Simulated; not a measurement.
# C2S: a trial structure relaxed, part 3 of 3

The task: take a trial cell of C2S to zero force and stress.

DFT PBE, scalar-relativistic, plane waves, PAW. The steps go on from the part before.

### 4 Full relaxation

The end of the coarse run is made exact in the group found at a tolerance of 0.06 Å and reduced to its primitive cell.

File input.yaml:

```yaml
crystal:
  lattice:
    - [0.0, 2.4309137767, 2.4309137767]
    - [2.4309137767, 0.0, 2.4309137767]
    - [2.4309137767, 2.4309137767, 0.0]
  atoms:
    - { symbol: C, position: [0.25, 0.25, 0.25] }
    - { symbol: C, position: [0.75, 0.75, 0.75] }
    - { symbol: S, position: [0.0, 0.0, 0.0] }
basis:
  ecutwfc: 420
kpoints:
  mp_grid: { grid: [16, 16, 16] }
hamiltonian:
  xc: pbe
scf:
  occupations: { method: gaussian, width: 0.1 }
output:
  forces: true
  stress: true
  eigenvalues: true
  write_density: true
  write_potential: true
  elf: true
  volumetric_format: npy
relax:
  adjacent_minimum: "off"
  f_tol: 0.01
  max_steps: 80
  cell: { stress_tol: 0.05 }
```

Launch:

```
$ dft run input.yaml --threads 1 --pin off --max-ram 2048MiB --backend cpu --events-out ev --progress --plain --runs-dir out
```

The log of the run:

```text
Warning: RAYON_NUM_THREADS=1 ignored (pool sized by the plan → 1); use --threads N
Engine: dft, aarch64-unknown-linux-gnu
Pseudopotentials: kind: paw
Pseudopotential: C, paw, valence charge 4, recommended cutoff 420 eV (normal), C.paw
Pseudopotential: S, paw, valence charge 6, recommended cutoff 420 eV (normal), S.paw
Functional definition: PBE
  parameter kappa = 0.804
  parameter beta = 0.06672455060314922
  exchange = pbe_x(kappa = kappa, mu = beta*pi^2/3)
  correlation = pbe_c(beta = beta)
Crystal: 3 atoms, lattice volume = 28.730 Å³
Basis set: ecut = 420 eV, 537 PW (Γ), exchange–correlation on 48×48×48 points (8 copies of the dense FFT grid, shifted against one another)
Bands: 11, of which v1, the nominal top of the filled ones, is band 7 counted from 1 (6 counted from 0)
Symmetry: 48 space group operations
Space group: Fm-3m (ITA 225), of the structure as read, at distance tolerance 3.1e-5 Å
k-points: 145 of 4096
Non-local potential: C, projectors of the file, l = 0: 2, l = 1: 2, l = 2: 1
Non-local potential: S, projectors of the file, l = 0: 2, l = 1: 2, l = 2: 2
PAW form: soft (Blöchl's): semilocal exchange-correlation on the pseudo side does not see the compensation charge
PAW one-centre angular grid: C, 110 points (default); XC on 64 Gauss nodes
PAW one-centre angular grid: S, 110 points (default); XC on 64 Gauss nodes
Initial density: superposition of atomic densities (neutral atoms: chi_scale 0, normalization atom), corrected by the library's trained network
Initial wavefunctions: pseudopotential atomic-orbital guess
Functional: x = pbe(κ = 0.804, μ = 0.2195149727645171), c = pbe(β = 0.06672455060314922)
SCF iter   1: F=—  HF=-1394.456198 eV  |F-HF|=—  |Δ(HF+E_count)|=         —  Δρ=3.74e-3  dr2=1.79e-3  ethr=1.77e-3  ⟨swp⟩=5.4  Hψ=10807  notcnv=0
preconditioner: auto → none  [metal: Δε(μ)=0.030 eV  Ē_g=10.883 eV  σ=0.100 eV  W_gap=0.17  n_scr=8 (ndim 8)  ℏωp=25.9 eV  f_vac=0.000  D(μ)=1.72/eV (n_scr^D=14)  sad-step TF]
SCF iter   2: F=—  HF=-1394.456338 eV  |F-HF|=—  |Δ(HF+E_count)|=   1.40e-4  Δρ=2.32e-3  dr2=8.79e-4  ethr=1.28e-5  ⟨swp⟩=2.2  Hψ=3471  notcnv=0
SCF iter   3: F=—  HF=-1394.457135 eV  |F-HF|=—  |Δ(HF+E_count)|=   7.97e-4  Δρ=3.07e-4  dr2=2.82e-5  ethr=6.28e-6  ⟨swp⟩=2.0  Hψ=2435  notcnv=0
SCF iter   4: F=—  HF=-1394.457126 eV  |F-HF|=—  |Δ(HF+E_count)|=   8.67e-6  Δρ=7.57e-5  dr2=7.83e-7  ethr=2.01e-7  ⟨swp⟩=2.7  Hψ=2530  notcnv=0
iter 5 did not close the SCF: its close was put off for the readings that it lacked (scf_convergence_deferred on its scf_iter line)
SCF iter   5: F=-1394.457127 eV  HF=-1394.457127 eV  |F-HF|=6.95e-9  |Δ(HF+E_count)|=   8.15e-7  Δρ=5.86e-6  dr2=1.17e-8  ethr=5.59e-9  ⟨swp⟩=2.1  Hψ=2518  notcnv=0
SCF iter   6: F=-1394.457127 eV  HF=-1394.457127 eV  |F-HF|=3.02e-10  |Δ(HF+E_count)|=   1.66e-9  Δρ=1.38e-6  dr2=6.20e-10  ethr=8.32e-11  ⟨swp⟩=5.5  Hψ=8886  notcnv=0
SCF 1 converged in 6 iterations: F = -1394.457127 eV  dr2 = 6.20e-10
relax step   1: F+E_penalty+E_count = -1394.45712678 eV  Δ(F+E_penalty+E_count) = +0.000e0 eV  max|allowed force component| = 3.084e-17 eV/Å  Δτ_max = 0.0000 Å  P = +1.194 GPa  Ω = 28.730 Å³  (6 SCF iters, dr2 threshold 1.00e-7 eV, accepted)
Crystal: 3 atoms, lattice volume = 28.833 Å³
Initial density: handed on by an earlier stage of this run
Initial wavefunctions: those handed on with the density
iter 1 solved again at ethr=5.06e-7 eV; its pass at ethr=3.10e-3 eV (dr2=7.09e-5 eV) is discarded
SCF iter   1: F=—  HF=-1394.457613 eV  |F-HF|=—  |Δ(HF+E_count)|=         —  Δρ=4.60e-4  dr2=6.54e-5  ethr=5.06e-7  ⟨swp⟩=1.4  Hψ=10866  notcnv=0
preconditioner: auto → none  [metal: Δε(μ)=0.013 eV  Ē_g=10.856 eV  σ=0.100 eV  W_gap=0.07  n_scr=8 (ndim 8)  ℏωp=25.9 eV  f_vac=0.000  D(μ)=1.73/eV (n_scr^D=14)]
SCF iter   2: F=—  HF=-1394.457588 eV  |F-HF|=—  |Δ(HF+E_count)|=   2.49e-5  Δρ=1.52e-4  dr2=6.50e-6  ethr=4.67e-7  ⟨swp⟩=2.3  Hψ=2455  notcnv=0
iter 3 did not close the SCF: its close was put off for the readings that it lacked (scf_convergence_deferred on its scf_iter line)
SCF iter   3: F=-1394.457586 eV  HF=-1394.457586 eV  |F-HF|=2.81e-8  |Δ(HF+E_count)|=   1.09e-6  Δρ=2.15e-5  dr2=6.68e-8  ethr=4.64e-8  ⟨swp⟩=2.7  Hψ=2447  notcnv=0
iter 4 did not close the SCF: its close was put off for the readings that it lacked (scf_convergence_deferred on its scf_iter line)
SCF iter   4: F=-1394.457587 eV  HF=-1394.457587 eV  |F-HF|=3.41e-10  |Δ(HF+E_count)|=   3.10e-8  Δρ=1.79e-6  dr2=3.80e-10  ethr=4.77e-10  ⟨swp⟩=1.6  Hψ=1906  notcnv=0
iter 5 did not close the SCF: its close was put off for the readings that it lacked (scf_convergence_deferred on its scf_iter line)
SCF iter   5: F=-1394.457587 eV  HF=-1394.457587 eV  |F-HF|=4.09e-12  |Δ(HF+E_count)|=  4.58e-10  Δρ=2.23e-7  dr2=4.06e-12  ethr=2.71e-12  ⟨swp⟩=2.1  Hψ=2625  notcnv=0
SCF iter   6: F=-1394.457587 eV  HF=-1394.457587 eV  |F-HF|=2.27e-13  |Δ(HF+E_count)|=  4.55e-12  Δρ=1.91e-8  dr2=5.06e-14  ethr=1.00e-12  ⟨swp⟩=4.0  Hψ=6717  notcnv=0
SCF 2 converged in 6 iterations: F = -1394.457587 eV  dr2 = 5.06e-14
relax step   2: F+E_penalty+E_count = -1394.45758650 eV  Δ(F+E_penalty+E_count) = -4.597e-4 eV  max|allowed force component| = 3.716e-16 eV/Å  Δτ_max = 0.0000 Å  P = +0.780 GPa  Ω = 28.833 Å³  energy of the carried Pulay correction = -1.729e-4 eV  (6 SCF iters, dr2 threshold 3.00e-7 eV, accepted)
Crystal: 3 atoms, lattice volume = 29.029 Å³
iter 1 solved again at ethr=1.82e-6 eV; its pass at ethr=3.10e-3 eV (dr2=2.54e-4 eV) is discarded
SCF iter   1: F=—  HF=-1394.457811 eV  |F-HF|=—  |Δ(HF+E_count)|=         —  Δρ=8.67e-4  dr2=2.36e-4  ethr=1.82e-6  ⟨swp⟩=1.3  Hψ=10652  notcnv=0
preconditioner: auto → none  [metal: Δε(μ)=0.009 eV  Ē_g=10.803 eV  σ=0.100 eV  W_gap=0.05  n_scr=8 (ndim 8)  ℏωp=25.8 eV  f_vac=0.000  D(μ)=1.76/eV (n_scr^D=14)]
SCF iter   2: F=—  HF=-1394.457744 eV  |F-HF|=—  |Δ(HF+E_count)|=   6.62e-5  Δρ=2.87e-4  dr2=2.35e-5  ethr=1.68e-6  ⟨swp⟩=2.3  Hψ=2461  notcnv=0
iter 3 did not close the SCF: its close was put off for the readings that it lacked (scf_convergence_deferred on its scf_iter line)
SCF iter   3: F=-1394.457741 eV  HF=-1394.457740 eV  |F-HF|=1.00e-7  |Δ(HF+E_count)|=   3.94e-6  Δρ=4.03e-5  dr2=2.37e-7  ethr=1.68e-7  ⟨swp⟩=2.7  Hψ=2430  notcnv=0
iter 4 did not close the SCF: its close was put off for the readings that it lacked (scf_convergence_deferred on its scf_iter line)
SCF iter   4: F=-1394.457741 eV  HF=-1394.457741 eV  |F-HF|=9.02e-10  |Δ(HF+E_count)|=   1.09e-7  Δρ=3.04e-6  dr2=1.21e-9  ethr=1.69e-9  ⟨swp⟩=1.6  Hψ=1871  notcnv=0
iter 5 did not close the SCF: its close was put off for the readings that it lacked (scf_convergence_deferred on its scf_iter line)
SCF iter   5: F=-1394.457741 eV  HF=-1394.457741 eV  |F-HF|=1.23e-11  |Δ(HF+E_count)|=   1.54e-9  Δρ=3.99e-7  dr2=1.43e-11  ethr=8.61e-12  ⟨swp⟩=2.1  Hψ=2614  notcnv=0
SCF iter   6: F=-1394.457741 eV  HF=-1394.457741 eV  |F-HF|=0.00e0  |Δ(HF+E_count)|=  1.36e-11  Δρ=3.40e-8  dr2=2.25e-13  ethr=1.00e-12  ⟨swp⟩=4.2  Hψ=6873  notcnv=0
SCF 3 converged in 6 iterations: F = -1394.457741 eV  dr2 = 2.25e-13
relax step   3: F+E_penalty+E_count = -1394.45774056 eV  Δ(F+E_penalty+E_count) = -1.541e-4 eV  max|allowed force component| = 5.335e-16 eV/Å  Δτ_max = 0.0000 Å  P = +0.014 GPa  Ω = 29.029 Å³  energy of the carried Pulay correction = -5.001e-4 eV  (6 SCF iters, dr2 threshold 3.00e-7 eV, accepted)
Initial wavefunctions: pseudopotential atomic-orbital guess (no wavefunctions were taken with the density)
iter 1 solved again at ethr=3.10e-8 eV; its pass at ethr=3.10e-3 eV (dr2=4.34e-6 eV) is discarded
SCF iter   1: F=—  HF=-1394.458287 eV  |F-HF|=—  |Δ(HF+E_count)|=         —  Δρ=3.66e-5  dr2=7.11e-8  ethr=3.10e-8  ⟨swp⟩=3.0  Hψ=15593  notcnv=0
preconditioner: auto → none  [metal: Δε(μ)=0.010 eV  Ē_g=10.802 eV  σ=0.100 eV  W_gap=0.06  n_scr=8 (ndim 8)  ℏωp=25.8 eV  f_vac=0.000  D(μ)=1.76/eV (n_scr^D=14)]
SCF iter   2: F=—  HF=-1394.458277 eV  |F-HF|=—  |Δ(HF+E_count)|=   1.02e-5  Δρ=1.78e-5  dr2=1.18e-8  ethr=5.08e-10  ⟨swp⟩=2.6  Hψ=2594  notcnv=0
SCF iter   3: F=—  HF=-1394.458277 eV  |F-HF|=—  |Δ(HF+E_count)|=   4.76e-8  Δρ=2.68e-6  dr2=2.96e-10  ethr=8.44e-11  ⟨swp⟩=2.0  Hψ=2550  notcnv=0
iter 4 did not close the SCF: its close was put off for the readings that it lacked (scf_convergence_deferred on its scf_iter line)
SCF iter   4: F=-1394.458277 eV  HF=-1394.458277 eV  |F-HF|=3.64e-12  |Δ(HF+E_count)|=   1.20e-9  Δρ=2.02e-7  dr2=4.16e-12  ethr=2.11e-12  ⟨swp⟩=2.0  Hψ=2617  notcnv=0
iter 5 did not close the SCF: its close was put off for the readings that it lacked (scf_convergence_deferred on its scf_iter line)
SCF iter   5: F=-1394.458277 eV  HF=-1394.458277 eV  |F-HF|=2.27e-13  |Δ(HF+E_count)|=  5.46e-12  Δρ=2.13e-8  dr2=6.17e-14  ethr=1.00e-12  ⟨swp⟩=1.0  Hψ=1595  notcnv=0
iter 6 did not close the SCF: its close was put off for the readings that it lacked (scf_convergence_deferred on its scf_iter line)
SCF iter   6: F=-1394.458277 eV  HF=-1394.458277 eV  |F-HF|=2.27e-13  |Δ(HF+E_count)|=    0.00e0  Δρ=3.66e-9  dr2=2.21e-15  ethr=1.00e-12  ⟨swp⟩=1.0  Hψ=1595  notcnv=0
iter 7 did not close the SCF: its close was put off for the readings that it lacked (scf_convergence_deferred on its scf_iter line)
SCF iter   7: F=-1394.458277 eV  HF=-1394.458277 eV  |F-HF|=2.27e-13  |Δ(HF+E_count)|=  2.27e-13  Δρ=8.20e-10  dr2=2.31e-16  ethr=1.00e-12  ⟨swp⟩=1.0  Hψ=1595  notcnv=0
SCF iter   8: F=-1394.458277 eV  HF=-1394.458277 eV  |F-HF|=0.00e0  |Δ(HF+E_count)|=  2.27e-13  Δρ=9.80e-11  dr2=2.28e-18  ethr=1.00e-12  ⟨swp⟩=2.0  Hψ=4320  notcnv=0
SCF 4 converged in 8 iterations: F = -1394.458277 eV  dr2 = 2.28e-18
relax step   4: F+E_penalty+E_count = -1394.45827733 eV  Δ(F+E_penalty+E_count) = -5.368e-4 eV  max|allowed force component| = 5.304e-16 eV/Å  Δτ_max = 0.0000 Å  P = +0.035 GPa  Ω = 29.029 Å³  stress off target by 3.45e-2 GPa  SCF on the basis re-selected at this cell (its energy is not comparable with the rows above)  (8 SCF iters)
basis re-selected at this cell: Δ(F+E_penalty+E_count) = -5.368e-4 eV, ΔP = +0.021 GPa vs the last step (what re-selecting the basis moved, of the pressure what is left beyond the Pulay correction that the steps carried, after the strain that the cell walked since its last selection, with what the two solves' SCF thresholds leave and, on support functions, any second-order correction that the steps lacked; it is no measure of the basis error at this ecutwfc). This SCF's stress stands 3.45e-2 GPa from its target on what of the cell is left free (relax.cell.stress_tol is 5.00e-2 GPa) and its largest allowed force component is 5.30e-16 eV/Å (relax.f_tol is 1.00e-2 eV/Å): within both
SCF converged after 8 iterations
Free energy (F): -1394.458277 eV
Harris-Foulkes:  -1394.458277 eV  (|F-HF|=0.00e0)
Internal energy: -1394.449477 eV  (E = F + TS)
E sigma→0 (E₀):  -1394.453877 eV
Entropy (-TS):   -0.008800 eV (-2.933 meV/atom)
Fermi energy:    10.844508 eV
--- Per-component energies (eV) ---
  E_band       = 42.847458
  E_kinetic    = 269.473609
  E_local      = -182.433759  (includes V_loc(G=0)·N_el)
  E_nonlocal   = 85.903228
  E_hartree    = 43.745929
  E_xc         = -190.554449
  E_vxc        = -203.268628  (∫ρ·V_xc dr)
  E_paw        = -795.394965  (= ΣΔE_a)
  E_vpaw       = -14.318856  (= ΣTr[D̂ρ^β])
  E_aug_tail   = 0.000006  (compensation charges beyond the density's cutoff)
  E_ewald      = -625.189076
  E_smearing   = -0.008800  (= −TS)
  E_closure    = -0.000000  (closes the sum)
  Σ components = -1394.458277   (vs F -1394.458277, Δ=0.00e0)
--- Forces (eV/Å), atoms counted from 1 ---
  atom   1  C     -0.00000000    -0.00000000    -0.00000000
  atom   2  C      0.00000000     0.00000000     0.00000000
  atom   3  S     -0.00000000    -0.00000000     0.00000000
  max |Σ_I F_I| component: 1.85e-17 eV/Å
--- Stress (GPa, compression-positive) ---
        0.034525      -0.000000      -0.000000
       -0.000000       0.034525      -0.000000
       -0.000000      -0.000000       0.034525
  P = ⅓ Tr σ = 0.0345 GPa (0.345 kbar)
--- Band table (eV; the first three rows and the last of 145) ---
  k-point 0: bands = ["-8.7532", "5.2779", "6.6514", "6.6514", "6.6514", "7.1706", "7.1706", "7.1706", "7.2763", "14.3205", "14.3205"]
  k-point 1: bands = ["-8.6954", "4.7934", "5.6912", "6.3525", "6.3525", "7.4220", "7.4793", "7.4793", "8.5278", "14.2543", "14.2543"]
  k-point 2: bands = ["-8.5231", "3.4689", "5.1556", "5.9282", "5.9282", "7.8778", "7.9157", "7.9157", "10.0695", "14.1352", "14.1352"]
  k-point 144: bands = ["-4.7437", "-1.6267", "-1.6267", "1.7443", "7.7980", "7.7980", "11.0835", "13.3084", "13.3837", "14.2423", "16.9005"]
--- Relaxed structure (3 steps of the walk, 3 accepted, 1 SCFs on fresh bases) ---
  F+E_penalty+E_count = -1394.45827733 eV   max|allowed force component| = 5.304e-16 eV/Å   (the final SCF, on the basis selected at the relaxed cell)
  cell:  # Å, volume = 29.0285 Å³
    - [3.617714143355868e-33, 2.439298841254298, 2.439298841254298]
    - [2.439298841254298, 4.498258122790637e-33, 2.439298841254298]
    - [2.439298841254298, 2.439298841254298, 2.4601093096324015e-33]
  atoms:
    - { symbol: C, position: [0.25, 0.25, 0.25] }
    - { symbol: C, position: [0.7499999999999999, 0.7499999999999999, 0.7499999999999999] }
    - { symbol: S, position: [1.7330815242103105e-34, -2.228247673984685e-34, -1.887133215251227e-34] }
```

It took 11 s on 1 thread of Arm Neoverse V2, shared host; peak memory 0.33 GiB.

Step by step:

| step | E - E(step 1) (eV/cell) | largest force component (eV/Å) | pressure (GPa) | volume (Å³) |
| --- | --- | --- | --- | --- |
| 1 | 0.0000 | 0.0000 | 1.19 | 28.73 |
| 2 | -0.0005 | 0.0000 | 0.78 | 28.83 |
| 3 | -0.0006 | 0.0000 | 0.01 | 29.03 |
| 4 | -0.0012 | 0.0000 | 0.03 | 29.03 |

Step 1 is the start. Step 4 repeats the geometry before it on a plane-wave basis chosen anew for that cell, so its energy need not be comparable with the rows above.

Lengths and angles in the start's conventional setting:

|  | before | after | change |
| --- | --- | --- | --- |
| a (Å) | 4.862 | 4.879 | +0.3 % |
| b (Å) | 4.862 | 4.879 | +0.3 % |
| c (Å) | 4.862 | 4.879 | +0.3 % |
| volume (Å³/atom) | 9.58 | 9.68 | +1.0 % |
| shortest distance (Å) | 2.105 | 2.112 | +0.3 % |
| space group (0.01 Å) | Fm-3m | Fm-3m | same |

The run keeps the 48 symmetry operations of the start, so it could not have lowered the symmetry.

Axes a, b and c in the maps are those of this run's conventional cell (a, b, c = 4.879, 4.879, 4.879 Å).

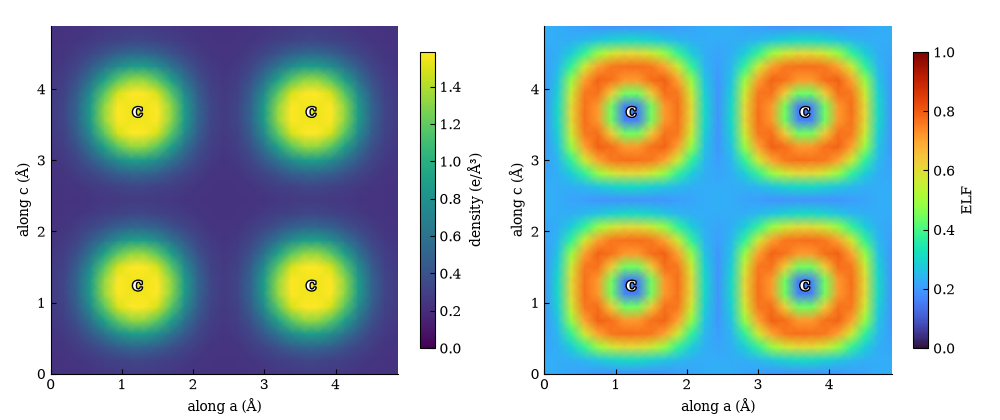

Density (left) and ELF (right) in a lattice plane of the grid's cell (edges 4.88 and 4.88 Å, at 0.250 of the third edge), which holds C. Only atoms in the plane are labelled. Both are smooth fields of the valence electrons: close to the nuclei they are not physical.

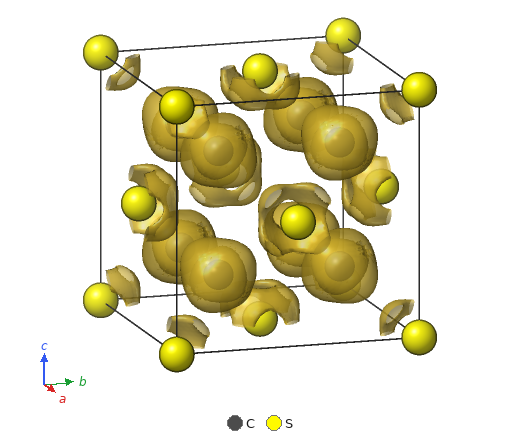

Surface of ELF = 0.75, drawn in one cell.

The highest ELF values outside the cores: 0.83 in the shell around C, 0.6 Å from C; 0.81 in the shell around S, 0.6 Å from S.

### 5 Results

This closing draws on all 3 parts. Changes of volume or cell count from the first structure of part 1.

```
                              quantity                                                                      value
symmetry at the end (tolerance 0.05 Å)                                                space group Fm-3m (No. 225)
                     conventional cell  a = 4.879 Å, b = 4.879 Å, c = 4.879 Å, α = 90.00°, β = 90.00°, γ = 90.00°
                                volume                                                               9.68 Å³/atom
              energy over the elements                                                              +3.16 eV/atom
                       gap on the mesh                                                               none (metal)
```

**Reading.** The space group Fm-3m (No. 225) is kept, and the volume per atom shrinks by 50.5 % from the first guess. With a positive formation energy it can't be a ground state. No finished test with a distortion of lower symmetry is shown, so the end may be a saddle point. The final runs have no spin polarisation, so no magnetic state was tried and one may lie lower.
